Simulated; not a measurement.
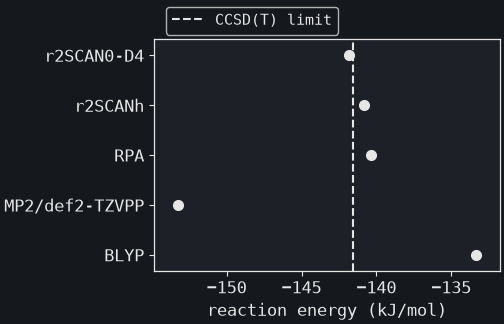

Electronic reaction energy of AlBH₄O (O[BH][AlH2]) + AlNH₄ ([NH2][AlH2]) → Al₂NH₅ ([AlH2][NH][AlH2]) + BH₃O (BO) (SMILES in brackets) at several levels (functionals in def2-TZVPP unless a basis is named), isolated molecules at PBE0-D4 triple-zeta geometries, minima by their frequencies, no zero-point or thermal terms. The line is frozen-core CCSD(T) at the basis limit (MP2 extrapolated from triple and quadruple zeta, plus CCSD(T) less MP2 in a smaller set). RPA holds a correlation term that converges slowly with the basis, so part of the distance to the limit is basis error. No dispersion term is added to r2SCANh and BLYP. The distance of MP2/def2-TZVPP to the limit includes basis error.

What range do the values span, the line included?

From −153.3 kJ/mol (MP2/def2-TZVPP) to −133.3 kJ/mol (BLYP).

Which level comes closest to the line (CCSD(T) limit), and which misses most?

Closest r2SCAN0-D4 (−141.8 kJ/mol), against −141.6 kJ/mol; farthest MP2/def2-TZVPP (−153.3 kJ/mol).
